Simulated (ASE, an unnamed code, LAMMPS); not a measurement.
# (17,0) carbon nanotube (136 atoms): support functions against a reference

Wanted: errors and times of a linear-scaling basis for (17,0) carbon nanotube (136 atoms). A setting counts as converged where the r.m.s. difference of forces stays under 1 % of the r.m.s. force.

Program: the unnamed code. Level of theory: Kohn-Sham DFT, LDA, PAW (set soft_2), plane waves. Results are calculated unless marked as measured.

## Step 1: Starting point

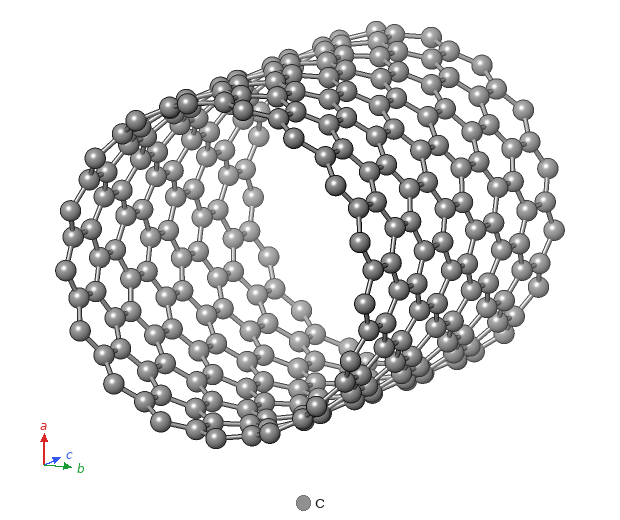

Start, viewed at a slant to the c axis; carbon grey. 1×1×2 cells are drawn.

The cell holds 136 atoms: 136 C. Cell: a = 25.312 Å, b = 25.255 Å, c = 8.522 Å, α = 90.0°, β = 90.0°, γ = 90.0°. It derives from C (graphene). Graphene sheet (a = 2.46 Å) rolled into a (17,0) tube of diameter 13.31 Å, 2 periods, 12 Å of vacuum; not relaxed, displaced by a Gaussian of 0.02 Å. Vacuum lies along a and b. The structure repeats along c.

What the set-up can't give: Beside vacuum, support functions can miss their usual error bounds without a warning. Only the Γ point is sampled, in a cell whose periodic width is 9 Å.

## Step 2: Plane-wave single point

This run is the reference for what follows, at a cutoff of 420 eV.

The input, input.yaml:

```yaml
crystal:
  lattice:
    - [25.31172, 0.0, 0.0]
    - [0.0, 25.25493, 0.0]
    - [0.0, 0.0, 8.52169]
  atoms:
    - { symbol: C, position: [0.76168, 0.50065, 0.16815] }
    - { symbol: C, position: [0.75919, 0.54869, 0.08247] }
    - { symbol: C, position: [0.74519, 0.59553, 0.1687] }
    - { symbol: C, position: [0.72401, 0.6376, 0.08287] }
    - { symbol: C, position: [0.75954, 0.54886, 0.41523] }
    - { symbol: C, position: [0.7454, 0.59518, 0.33821] }
    - { symbol: C, position: [0.69329, 0.67689, 0.17093] }
    - { symbol: C, position: [0.65683, 0.71078, 0.08289] }
    - { symbol: C, position: [0.72423, 0.639, 0.41726] }
    - { symbol: C, position: [0.69521, 0.67748, 0.33705] }
    - { symbol: C, position: [0.61819, 0.73568, 0.16764] }
    - { symbol: C, position: [0.57141, 0.75351, 0.08166] }
    - { symbol: C, position: [0.65709, 0.71006, 0.41713] }
    - { symbol: C, position: [0.61768, 0.73655, 0.33389] }
    - { symbol: C, position: [0.52369, 0.76229, 0.16133] }
    - { symbol: C, position: [0.47521, 0.76142, 0.08415] }
    - { symbol: C, position: [0.5737, 0.75468, 0.41805] }
    - { symbol: C, position: [0.52396, 0.7622, 0.33611] }
    - { symbol: C, position: [0.42758, 0.75402, 0.16549] }
    - { symbol: C, position: [0.38215, 0.7362, 0.08603] }
    - { symbol: C, position: [0.47629, 0.76199, 0.41549] }
    - { symbol: C, position: [0.42875, 0.75425, 0.32881] }
    - { symbol: C, position: [0.34201, 0.71215, 0.16677] }
    - { symbol: C, position: [0.30543, 0.67748, 0.08163] }
    - { symbol: C, position: [0.3829, 0.7359, 0.41679] }
    - { symbol: C, position: [0.34227, 0.71031, 0.33343] }
    - { symbol: C, position: [0.27666, 0.63814, 0.16546] }
    - { symbol: C, position: [0.25489, 0.59517, 0.08505] }
    - { symbol: C, position: [0.30581, 0.67785, 0.41662] }
    - { symbol: C, position: [0.27504, 0.63876, 0.33068] }
    - { symbol: C, position: [0.24142, 0.54972, 0.16449] }
    - { symbol: C, position: [0.23704, 0.50063, 0.08749] }
    [... 98 atom lines left out ...]
    - { symbol: C, position: [0.74438, 0.40434, 0.6654] }
    - { symbol: C, position: [0.75773, 0.45129, 0.58223] }
    - { symbol: C, position: [0.7242, 0.35986, 0.91517] }
    - { symbol: C, position: [0.7444, 0.40356, 0.83442] }
    - { symbol: C, position: [0.75797, 0.45272, 0.91772] }
    - { symbol: C, position: [0.76306, 0.49971, 0.83247] }
kpoints:
  mp_grid: { grid: [1, 1, 1] }
hamiltonian:
  xc: lda
scf:
  occupations: { method: gaussian, width: 0.025 }
output:
  forces: true
  populations: intrinsic
  dos:
    method: { smearing: { sigma: 0.1 } }
    de: 0.1
    projected: { site_lists: { C: [C] } }
  eigenvalues: true
  write_density: true
  write_potential: true
  volumetric_format: npy
```

Started as:

```console
$ dft run input.yaml --threads 8 --pin off --max-ram 15872MiB --backend cpu --events-out ev --progress --plain --runs-dir out
```

Log:

```text
Engine: dft, aarch64-unknown-linux-gnu
Pseudopotentials: kind: paw
Pseudopotential: C, paw, valence charge 4, recommended cutoff 420 eV (normal), C.paw
[... 3 lines on functional and potentials left out ...]
Crystal: 136 atoms, lattice volume = 5447.454 Å³
Basis set: ecut = 420 eV, 106521 PW (Γ)
Bands: 408, of which v1, the nominal top of the filled ones, is band 272 counted from 1 (271 counted from 0)
Symmetry: 1 space group operations
Space group: P1 (ITA 1), of the structure as read, at distance tolerance 1.8e-4 Å
k-points: 1
[... 4 lines on functional and potentials left out ...]
Initial density: superposition of atomic densities (neutral atoms: chi_scale 0, normalization atom), corrected by the library's trained network
Initial wavefunctions: pseudopotential atomic-orbital guess
Functional: x = slater, c = lda
SCF iter   1: F=—  HF=-33024.983830 eV  |F-HF|=—  |Δ(HF+E_count)|=         —  Δρ=3.33e-3  dr2=5.19e-1  ethr=1.77e-3  ⟨swp⟩=7.0  Hψ=2015  notcnv=0  defer=115
preconditioner: auto → Resta (q_TF=auto, 1.858 Å⁻¹)  ε∞=1.6  [insulator: Δε(μ)=0.465 eV  Ē_g=14.664 eV  σ=0.025 eV  W_gap=1.00  n_scr=604 (ndim 8)  ℏωp=11.7 eV  f_vac=0.737  D(μ)=0.00/eV (n_scr^D=0)  ε∞_Penn≈1.6  vacuum switching on, ρ_ref=1.6e-2 e/Å³]
SCF iter   2: F=—  HF=-33024.911367 eV  |F-HF|=—  |Δ(HF+E_count)|=   7.25e-2  Δρ=1.56e-3  dr2=7.27e-2  ethr=9.54e-5  ⟨swp⟩=2.0  Hψ=649  notcnv=0  defer=132
SCF iter   3: F=—  HF=-33024.946610 eV  |F-HF|=—  |Δ(HF+E_count)|=   3.52e-2  Δρ=8.34e-4  dr2=2.43e-1  ethr=1.34e-5  ⟨swp⟩=2.0  Hψ=443  notcnv=0  defer=132  recentre
SCF iter   4: F=—  HF=-33024.963116 eV  |F-HF|=—  |Δ(HF+E_count)|=   1.65e-2  Δρ=7.36e-4  dr2=3.98e-1  ethr=1.34e-5  ⟨swp⟩=2.0  Hψ=431  notcnv=0  defer=132
SCF iter   5: F=—  HF=-33024.943758 eV  |F-HF|=—  |Δ(HF+E_count)|=   1.94e-2  Δρ=2.61e-4  dr2=3.91e-2  ethr=1.34e-5  ⟨swp⟩=1.0  Hψ=470  notcnv=0  defer=132
SCF iter   6: F=—  HF=-33024.942716 eV  |F-HF|=—  |Δ(HF+E_count)|=   1.04e-3  Δρ=1.03e-4  dr2=7.89e-4  ethr=7.20e-6  ⟨swp⟩=2.0  Hψ=301  notcnv=0  defer=132
SCF iter   7: F=—  HF=-33024.943461 eV  |F-HF|=—  |Δ(HF+E_count)|=   7.45e-4  Δρ=6.37e-5  dr2=3.50e-4  ethr=1.45e-7  ⟨swp⟩=2.0  Hψ=489  notcnv=0  defer=132
SCF iter   8: F=—  HF=-33024.943627 eV  |F-HF|=—  |Δ(HF+E_count)|=   1.66e-4  Δρ=3.37e-5  dr2=5.28e-4  ethr=6.43e-8  ⟨swp⟩=2.0  Hψ=420  notcnv=0  defer=132
SCF iter   9: F=—  HF=-33024.943632 eV  |F-HF|=—  |Δ(HF+E_count)|=   4.80e-6  Δρ=1.96e-5  dr2=9.82e-5  ethr=6.43e-8  ⟨swp⟩=2.0  Hψ=300  notcnv=0  defer=132
SCF iter  10: F=—  HF=-33024.943280 eV  |F-HF|=—  |Δ(HF+E_count)|=   3.53e-4  Δρ=9.85e-6  dr2=1.04e-5  ethr=1.80e-8  ⟨swp⟩=1.0  Hψ=408  notcnv=0  defer=132
SCF iter  11: F=—  HF=-33024.943281 eV  |F-HF|=—  |Δ(HF+E_count)|=   1.50e-6  Δρ=6.29e-6  dr2=5.28e-6  ethr=1.91e-9  ⟨swp⟩=2.0  Hψ=528  notcnv=0  defer=132
SCF iter  12: F=—  HF=-33024.943283 eV  |F-HF|=—  |Δ(HF+E_count)|=   2.11e-6  Δρ=3.68e-6  dr2=6.60e-7  ethr=9.71e-10  ⟨swp⟩=2.0  Hψ=314  notcnv=0  defer=132
SCF iter  13: F=—  HF=-33024.943284 eV  |F-HF|=—  |Δ(HF+E_count)|=   9.55e-7  Δρ=1.15e-6  dr2=1.27e-7  ethr=1.21e-10  ⟨swp⟩=3.0  Hψ=428  notcnv=0  defer=132
SCF iter  14: F=—  HF=-33024.943284 eV  |F-HF|=—  |Δ(HF+E_count)|=   1.07e-7  Δρ=6.23e-7  dr2=2.63e-7  ethr=1.84e-11  ⟨swp⟩=38.0  Hψ=5309  notcnv=0
SCF iter  15: F=-33024.943284 eV  HF=-33024.943284 eV  |F-HF|=6.86e-8  |Δ(HF+E_count)|=   6.61e-9  Δρ=3.85e-7  dr2=7.44e-8  ethr=1.84e-11  ⟨swp⟩=8.0  Hψ=2198  notcnv=0
SCF 1 converged in 15 iterations: F = -33024.943284 eV  dr2 = 7.44e-8
  greatest PAW one-centre occupation: 0.679 electrons in one spin orbital (limit 2), on the C atom at site 96 (counted from 0), in its partial waves of l = 0
WARN: The output density's exchange-correlation potential varies sharply where the density is thin. Do not read a vacuum level from v_tot or v_xc, or from such a field of the output density. On a cell that repeats whose density bears no net charge and no dipole along the vacuum's axis use v_es (v_loc + v_h of the components); [...]
SCF converged after 15 iterations
Free energy (F): -33024.943284 eV
Harris-Foulkes:  -33024.943284 eV  (|F-HF|=6.86e-8)
Internal energy: -33024.943284 eV  (E = F + TS)
E sigma→0 (E₀):  -33024.943284 eV
Fermi energy:    -2.024242 eV
--- Per-component energies (eV) ---
  E_band       = -6062.949105
  E_kinetic    = 12401.904338
  E_local      = -216020.688254  (includes V_loc(G=0)·N_el)
  E_nonlocal   = 3873.979910
  E_hartree    = 101379.286764
  E_xc         = -6458.082561
  E_vxc        = -8028.660343  (∫ρ·V_xc dr)
  E_paw        = -12501.570513  (= ΣΔE_a)
  E_vpaw       = -1048.062291  (= ΣTr[D̂ρ^β])
  E_aug_tail   = 0.001299  (compensation charges beyond the density's cutoff)
  E_ewald      = 84291.680512
  E_core_change = 8.545221  (= ΣΔE_core)
  E_smearing   = -0.000000  (= −TS)
  E_closure    = 0.000000  (closes the sum)
  Σ components = -33024.943284   (vs F -33024.943284, Δ=0.00e0)
--- Forces (eV/Å), atoms counted from 1 ---
  atom   1  C      0.63958054    -0.79435758    -1.91061623
  atom   2  C     -0.58445840     0.33075013     2.26958550
  atom   3  C      0.30771127    -0.59053478    -0.56770272
  atom   4  C     -1.24868846     1.48266692     0.88610878
  atom   5  C     -0.58438162    -0.16963843     0.99214762
  atom   6  C      0.00945397     0.67362507    -1.75911041
  atom   7  C      0.52124560    -0.13861757    -1.93425100
  atom   8  C      2.53363529    -1.83419002     1.05203807
  atom   9  C      0.26485770    -0.18064084     0.80642010
  atom  10  C     -1.33507399     0.62590280    -0.77005128
  atom  11  C     -2.48004247     1.23489372    -0.90812495
  atom  12  C      0.88822076    -0.26270846     1.17102605
  atom  13  C      1.50746385    -0.62064068    -0.18012684
  atom  14  C      0.13630929    -0.17554390     0.08140137
[...]
atom 135  C     -0.07468671    -2.35799644    -1.70912726
  atom 136  C     -0.43046413     1.12039780     1.34673812
  max |Σ_I F_I| component: 4.61e-4 eV/Å
--- Band table (eV) ---
  k-point 0: bands = ["-21.5052", "-21.4463", "-21.4386", "-21.2582", [... 392 levels ...], "4.9243", "4.9294", "4.9316", "4.9344", "4.9375", "4.9402", "4.9462", "5.0657", "5.1149", "5.1368", "5.1849", "5.1877"]
--- intrinsic populations: 136 sites ---
  site symbol       q [e]
     0      C      3.9957
     1      C      4.0051
     2      C      3.9950
[...]
135      C      4.0019
  spilling = -0.000000 (of n_electrons = 544.000000)
```

Elapsed: 59 s, on 8 threads of Arm Neoverse V2, shared host; peak memory 5.4 GiB; 7.6 min of CPU time.

The program notes that the exchange-correlation potential is rough where the density is thin.

Read from the output:

* free energy: -33024.9433 eV
* free energy per atom: -242.8305 eV/atom
* SCF cycles: 15
* r.m.s. force component: 1.092 eV/Å
* longest force: 3.978 eV/Å
* Fermi energy: -2.024 eV
* gap (highest filled to lowest empty level): 0.4714 eV

Length of the force by element:

| element | coordination | atoms | mean length of the force (eV/Å) | spread | least | most |
| --- | --- | --- | --- | --- | --- | --- |
| C | all | 136 | 1.72 | 0.799 | 0.218 | 3.98 |

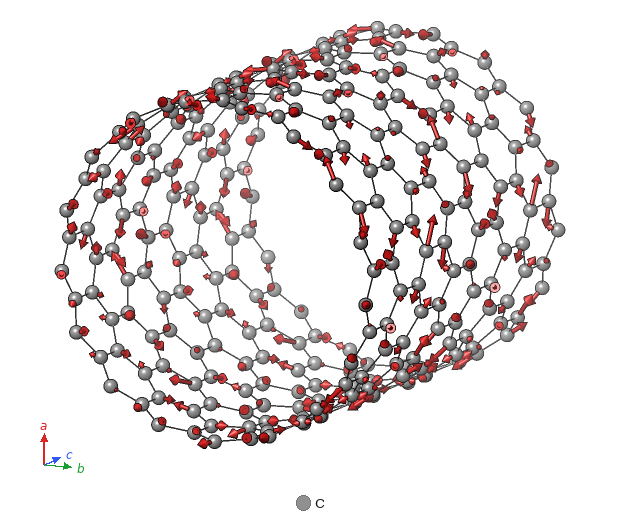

Forces as arrows; the longest in the cell is 3.98 eV/Å. 1×1×2 cells are drawn.

Intrinsic-atomic-orbital charges by element:

```csv
element,coordination,atoms,mean charge (e),spread,least,most
C,all,136,0,0.0029,-0.0091,0.0076
```

Density of states as counts of states in windows of 1 eV (from the Fermi level), total and the larger projections:

```
from (eV)  to (eV)  total   C p   C s
      -18      -17   35.5  11.7  23.2
      -17      -16   16.5   6.6   9.6
      -16      -15   17.6   7.8   9.5
      -15      -14   20.7   8.7  11.7
      -14      -13   27.0  15.5  11.2
      -13      -12   34.3  21.9  12.1
      -12      -11    9.8   6.3   3.4
      -11      -10   23.6  19.2   4.1
      -10       -9   21.5  17.0   4.3
       -9       -8   20.6  16.9   3.5
       -8       -7   53.0  46.0   6.1
       -7       -6   70.9  67.8   2.6
       -6       -5   54.6  52.6   1.4
       -5       -4   34.2  33.4   0.6
       -4       -3   28.9  28.5   0.3
       -3       -2   32.8  32.6   0.1
       -2       -1   12.4  12.3   0.0
       -1        0    8.2   8.1   0.0
        0        1   10.0   9.9   0.0
        1        2   28.0  26.7   0.2
        2        3   12.1  11.5   0.0
        3        4   22.0  11.7   0.1
        4        5   33.5  12.0   0.0
```

Between -20 and -18 eV lie 22 more states.

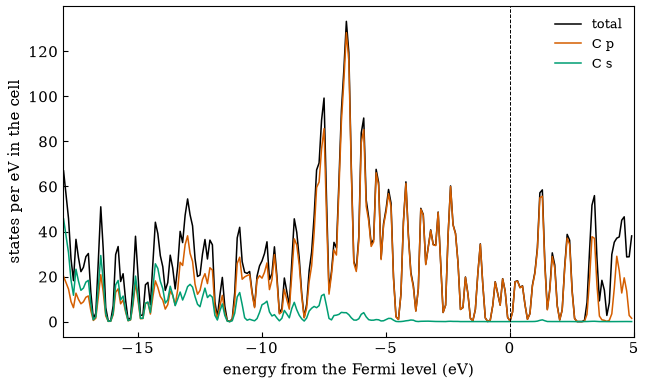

Total and projected density of states, with the broadening of the input.

The levels nearest the highest filled one (over half full), pooled over k-points and spins:

```
level less the highest filled one (eV)  occupation
                                -0.937           2
                                -0.913           2
                                -0.364           2
                                -0.285           2
                               -0.0315           2
                                     0           2
                                 0.471           0
                                 0.518           0
                                 0.676           0
                                 0.785           0
                                  1.18           0
                                  1.24           0
```

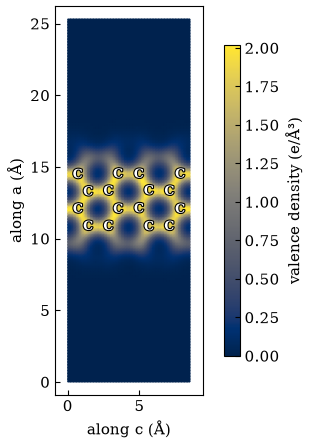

Valence density in the ca plane at fractional y = 0.240, with atoms of C within 0.2 Å of it. It is the smooth field of the valence electrons, not physical close to the nuclei.

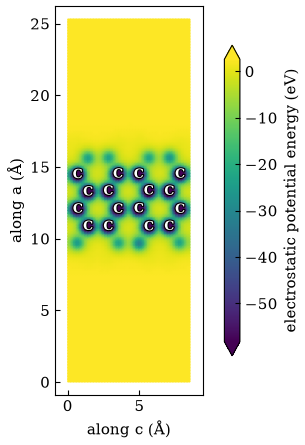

Electrostatic potential energy in the ca plane at fractional y = 0.240, with atoms of C within 0.2 Å of it. With pseudopotentials it is smooth inside the atoms' cores, unlike the true potential.

Intrinsic-atomic-orbital charges run from -0.01 to +0.01 e. The largest share in the top eV of filled states is C p (100 % of the projected weight), and in the lowest eV of empty states C p (100 % of the projected weight).

## Step 3: Distances and neighbours

Bonds and neighbours are counted at the geometry of the runs.

Normalised to the volume that the atoms fill. Pair distribution function in bins of 0.2 Å:

| r (Å) | total |
| --- | --- |
| 1.30 | 2.29 |
| 1.50 | 6.45 |
| 1.70 | 0.00 |
| 1.90 | 0.00 |
| 2.10 | 0.00 |
| 2.30 | 0.15 |
| 2.50 | 5.67 |
| 2.70 | 0.25 |
| 2.90 | 1.95 |
| 3.10 | 0.00 |
| 3.30 | 0.00 |
| 3.50 | 0.00 |
| 3.70 | 2.45 |
| 3.90 | 0.07 |
| 4.10 | 0.29 |
| 4.30 | 1.67 |
| 4.50 | 0.00 |
| 4.70 | 0.19 |
| 4.90 | 1.44 |
| 5.10 | 1.22 |
| 5.30 | 0.00 |
| 5.50 | 0.28 |
| 5.70 | 0.28 |
| 5.90 | 0.27 |
| 6.10 | 0.56 |
| 6.30 | 0.80 |
| 6.50 | 1.03 |
| 6.70 | 0.00 |

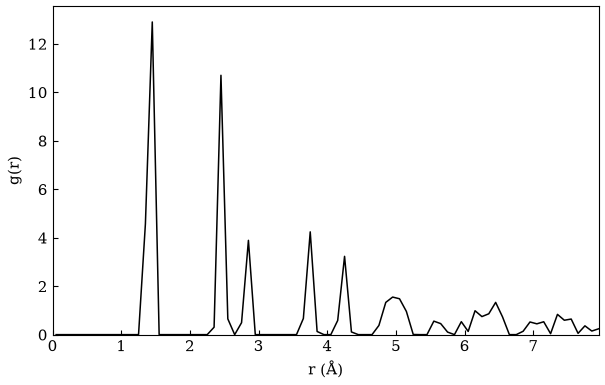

Pair distribution functions.

Bonds by pair of elements; cutoffs follow the first minimum of g(r), held within bounds set by covalent radii, and pairs that aren't listed don't count as bonded:

```
pair A-B  cutoff (Å)  bonds  mean length (Å)  spread (Å)  shortest (Å)  B about A  A about B
     C-C        1.85    204             1.42       0.026          1.35          3          3
```

How many atoms have how many bonded neighbours:

```csv
element,mean,3
C,3,136
```

Bond angles, per cent of each kind in bins of 5°:

```csv
angle (°),C-C-C
110–115,0.2
115–120,55.1
120–125,44.6
```

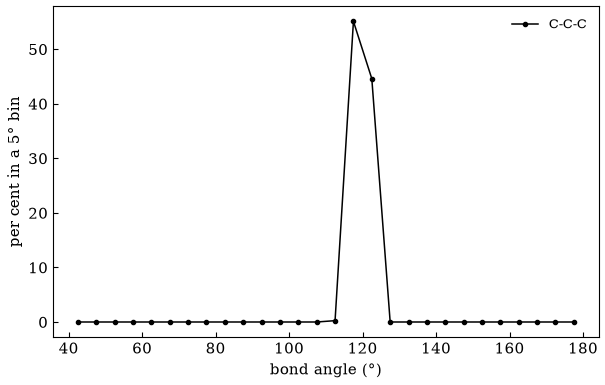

Distributions of the most common bond angles.

Bond angles (no mean is given where the spread exceeds 20°):

```
angle  count  mean (°)  spread (°)
C-C-C    408       120         1.7
```

The first peak of g(r) lies near 1.42 Å. With the cutoffs above, all C atoms have 3 bonded neighbours. The C-C-C angle averages 120° with a spread of 1.7°.

[end of part 1 of 2]

[Logs are printed without paths, hosts, clocks, repeated set-up lines and the standing remarks that a program may print on its own settings, such as how far it seeks lower states.]

[Hosts, paths, dates, database ids (printed as entryN), source tags and the programs' standing remarks are cut or masked in the printed files.]
